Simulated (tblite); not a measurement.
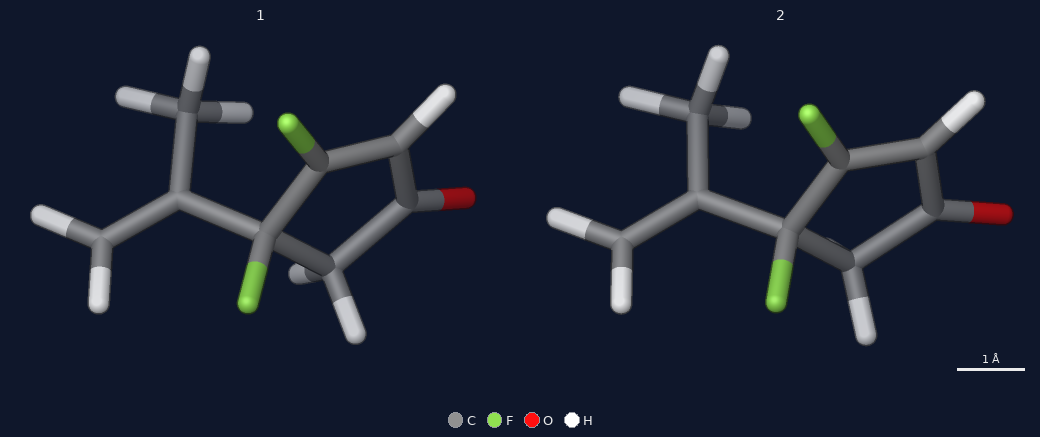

Two geometries of C$_{8}$H$_{8}$F$_{2}$O, drawn at one scale. One is the start of a relaxation, the other its converged end. A stick model, seen face on.

Computed with GFN2-xTB geometry optimisation, gas phase (tblite). 

Which geometry has the lower energy?

Structure 1 is the relaxed one. The O atom moves most after the best rigid fit: 0.51 Å. By element the largest moves are O 0.51 Å, H 0.43 Å, C 0.23 Å, F 0.16 Å. Some distances before and after: C–C 1.344 → 1.322 Å, C–H 1.108 → 1.086 Å, C–H 1.098 → 1.076 Å, C–O 1.221 → 1.202 Å. Bond angles that change, for instance: C–C–C 112.9° → 107.0°, O–C–C 121.8° → 127.2°, C–C–F 121.3° → 126.4°. The energy falls by 5.88 kcal/mol in 71 geometry steps.

Time and hardware: the GFN2-xTB geometry optimisation behind this (19 atoms in its input) took 0.78 s of wall time on one thread of Intel Xeon Platinum 8375C, with a peak memory of 0.18 GiB. The host was shared, so the time is rough.
